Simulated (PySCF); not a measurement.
# C3H8GaO− (SMILES C=[CH][GaH2-][O]C): levels of theory compared

We compute a comparison of 3 runs (HF/STO-3G, B3LYP/6-31G*, PBE0/def2-SVP) of C3H8GaO−. 

The calculation is run with PySCF 2.14.0.

**1. The structure to begin with**

C3H8GaO− has 13 atoms, charge -1, and is taken as a singlet. As SMILES, `C=[CH][GaH2-][O]C`. The shape comes from GFN2-xTB, which is rough for such elements, and wasn't checked as a minimum. This is one conformer, not always the lowest.

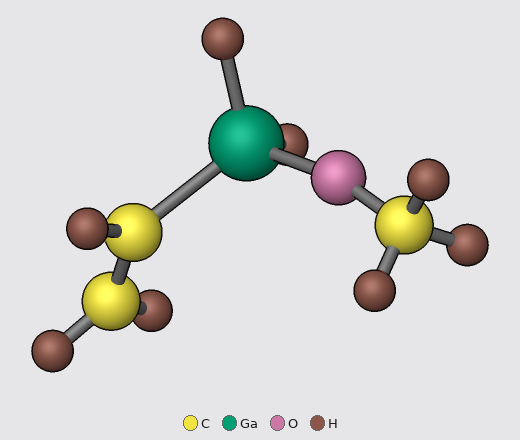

Viewed from a chosen angle; carbon yellow, gallium teal, oxygen pink, hydrogen brown.

**2. Energy and gradient at HF/STO-3G (run 1)**

input.py reads:

```python
# C=[CH][GaH2-][O]C
import pyscf.grad
from pyscf import gto

mol = gto.Mole()
mol.atom = '''
C     -2.047960     0.970720     1.265710
C     -1.089420     0.056400     1.362130
Ga     0.847450     0.344420     0.795640
O      1.157200    -0.446320    -0.753750
C      1.112600    -0.959870    -2.032170
H     -3.093950     0.793550     1.522530
H     -1.826020     1.977230     0.929000
H     -1.421670    -0.929410     1.719910
H      1.180330     1.874280     0.633760
H      1.868090    -0.346770     1.770850
H      1.815310    -1.803610    -2.139850
H      0.108630    -1.329780    -2.292690
H      1.389430    -0.200850    -2.781070
'''
mol.verbose = 3
mol.basis = 'sto-3g'
mol.spin = 0
mol.charge = -1
mol.max_memory = 1860
mol.build()

mf = mol.RHF()
mf.conv_tol = 1e-10
mf.kernel()
if not mf.converged:
    mf = mf.newton().run(mf.mo_coeff, mf.mo_occ)

e_tot = mf.e_tot
print('E(%s) = %.9f' % ('HF', e_tot))
grad = mf.Gradients().kernel()
dip = mf.dip_moment()
pop, q = mf.mulliken_pop()
```

Command:

```
$ OMP_NUM_THREADS=1 python input.py
```

The log of the run:

```text
converged SCF energy = -2091.44278591386
E(HF) = -2091.442785914
--------------- RHF gradients ---------------
         x                y                z
0 C    -0.0121410571     0.0141530671    -0.0046180748
1 C    -0.0200798491    -0.0128264691     0.0165299789
2 Ga    -0.0205449590     0.0075294407     0.0245427526
[... 9 lines of this table left out ...]
12 H     0.0001278540     0.0032026944     0.0089199809
----------------------------------------------

WARN: System has nonzero charge -1; the dipole moment is origin-dependent.
[... 2 lines left out ...]
Dipole moment(X, Y, Z, Debye): -2.68256, -1.36950, -2.68246
[... 60 lines left out ...]
charge of   12H =      0.00135
```

Wall time 7.8 s (1 thread of Intel Xeon at 2.70GHz, shared host); peak memory 0.12 GiB.

**3. Energy and forces at B3LYP/6-31G(d) (spherical functions) (run 2)**

input.py reads:

```python
from pyscf import gto, dft

molecule = gto.Mole()
molecule.atom = '''
C     -3.870084     1.834395     2.391845
C     -2.058705     0.106581     2.574053
Ga     1.601448     0.650859     1.503542
O      2.186791    -0.843423    -1.424381
C      2.102509    -1.813891    -3.840245
H     -5.846718     1.499592     2.877165
H     -3.450678     3.736423     1.755556
H     -2.686567    -1.756330     3.250159
H      2.230500     3.541876     1.197633
H      3.530178    -0.655300     3.346422
H      3.430439    -3.408329    -4.043730
H      0.205281    -2.512920    -4.332556
H      2.625642    -0.379551    -5.255461
'''
molecule.verbose = 3
molecule.spin = 0
molecule.max_memory = 1860
molecule.unit = 'bohr'
molecule.charge = -1
molecule.basis = '6-31g*'
molecule.build()

calc0 = dft.RKS(molecule, xc='b3lyp')
calc0.conv_tol = 1e-10
calc0.grids.level = 5
calc0.kernel()
if not calc0.converged:
    calc0 = calc0.newton().run(calc0.mo_coeff, calc0.mo_occ)

e_final = calc0.e_tot
print('E = %.10f Eh' % e_final)
grad = calc0.nuc_grad_method().kernel()
dip = calc0.dip_moment()
pop, q = calc0.mulliken_pop()
```

Command:

```
$ OMP_NUM_THREADS=1 python input.py
```

The log of the run:

```text
converged SCF energy = -2118.96281720822
E = -2118.9628172082 Eh
--------------- RKS gradients ---------------
         x                y                z
0 C     0.0077422721    -0.0061806056    -0.0016839208
1 C    -0.0090505159     0.0103698427     0.0012312034
2 Ga     0.0140893211    -0.0125045428    -0.0291205690
[... 9 lines of this table left out ...]
12 H    -0.0010054069    -0.0013710910     0.0073219996
----------------------------------------------

WARN: System has nonzero charge -1; the dipole moment is origin-dependent.
[... 2 lines left out ...]
Dipole moment(X, Y, Z, Debye): -3.38516, -1.45265, -2.92403
[... 118 lines left out ...]
charge of   12H =      0.06586
```

It took 98 s on 1 thread of Intel Xeon at 2.70GHz, shared host; peak memory 1 GiB.

**4. Energy and forces at PBE0/def2-SVP (run 3)**

input.py reads:

```python
# C=[CH][GaH2-][O]C
import pyscf.grad
from pyscf import gto, dft

system = gto.M(
    atom='''
C       -2.047960       0.970720       1.265710
C       -1.089420       0.056400       1.362130
Ga       0.847450       0.344420       0.795640
O        1.157200      -0.446320      -0.753750
C        1.112600      -0.959870      -2.032170
H       -3.093950       0.793550       1.522530
H       -1.826020       1.977230       0.929000
H       -1.421670      -0.929410       1.719910
H        1.180330       1.874280       0.633760
H        1.868090      -0.346770       1.770850
H        1.815310      -1.803610      -2.139850
H        0.108630      -1.329780      -2.292690
H        1.389430      -0.200850      -2.781070
''',
    charge=-1,
    basis='def2-svp',
    verbose=4,
    max_memory=1860,
)

mf = dft.RKS(system, xc='pbe0')
mf.conv_tol = 1e-10
mf.grids.level = 5
mf.kernel()
if not mf.converged:
    mf = mf.newton().run(mf.mo_coeff, mf.mo_occ)

e_tot = mf.e_tot
print('E = %.10f Eh' % e_tot)
grad = mf.Gradients().kernel()
mf.analyze()
```

Command:

```
$ OMP_NUM_THREADS=1 python input.py
```

The log of the run:

```text
PySCF version 2.14.0

[... 117 lines left out ...]
MO #13  energy= -3.5794048559094   occ= 2
[... 22 lines left out ...]
MO #36  energy= 0.235564873394364  occ= 0
[... 22 lines left out ...]
MO #59  energy= 0.740426441884253  occ= 0
[... 22 lines left out ...]
MO #82  energy= 1.59436946776104   occ= 0
[... 22 lines left out ...]
MO #105 energy= 2.36257972591937   occ= 0
[... 22 lines left out ...]
MO #128 energy= 3.72956759791419   occ= 0
[... 145 lines left out ...]
WARN: System has nonzero charge -1; the dipole moment is origin-dependent.
Location of origin: [0. 0. 0.]

Dipole moment(X, Y, Z, Debye): -3.35077, -1.52715, -3.05601
```

Run time: 1.8 min. Hardware: 1 thread of Intel Xeon at 2.70GHz, shared host; peak memory 1.4 GiB.

**5. All runs side by side**

```csv
run,level,integration grid,energy (Eh),HOMO energy (eV),LUMO energy (eV),HOMO–LUMO gap (eV),wall time
1,HF/STO-3G,–,-2091.442786,0.53,14.21,13.68,7.8 s
2,B3LYP/6-31G* (spherical functions),5,-2118.962817,-1.03,4.91,5.94,98 s
3,PBE0/def2-SVP,5,-2118.327349,-1.41,4.87,6.28,1.8 min
```

**6. What came out**

| quantity | value |
| --- | --- |
| run 3: total energy | -2118.32735 Eh |
| run 3: HOMO energy | -1.41 eV |
| run 3: LUMO energy | 4.87 eV |
| run 3: HOMO–LUMO gap (to an unbound level, set by the basis) | 6.28 eV |
| run 3: largest force on an atom | 3.186 eV/Å |

**Reading.** The HOMO–LUMO gap runs from 5.94 eV (B3LYP/6-31G*) to 13.68 eV (HF/STO-3G). The two ends differ in method and basis. The empty levels of an anion lie above zero and hang on the basis. Totals of different functionals can't be ranked against each other. In run 1 the HOMO lies above zero, so the outermost electron may be held by the basis alone. In run 1 the basis is minimal, so the values are rough. All runs together took 3.6 min, the longest 1.8 min.
